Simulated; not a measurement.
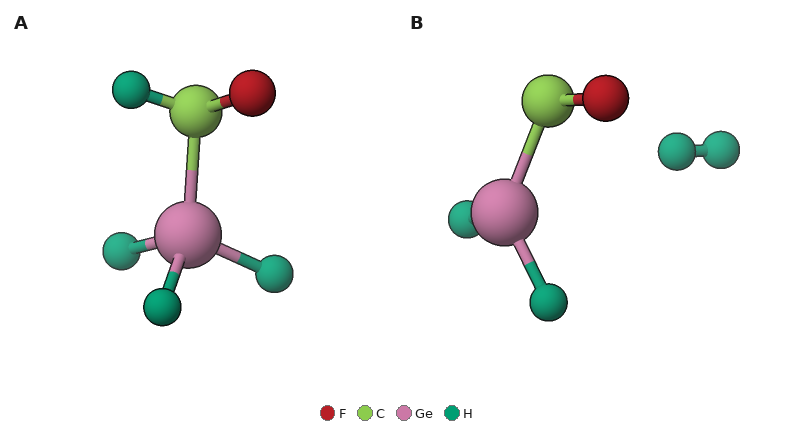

2 stationary structures of one formula. Charge −1, singlet. Geometries: PBE-D4/def2-SVPD. Electronic energies: PBE-D4/def2-SVPD, without zero-point energy. No frequency run is at hand to confirm each as a minimum. Each is one conformer, not always the lowest.

> Rank them by energy, lowest first.

A is lowest (C1); B lies 42.2 kcal/mol above it (C1).

Time and hardware: of two timed runs behind this (inputs of 7 atoms), the shorter took 81 s of wall time and the longer 97 s, on 2 threads of Intel Xeon Platinum 8259CL. The hosts were shared, and the program was a development build.
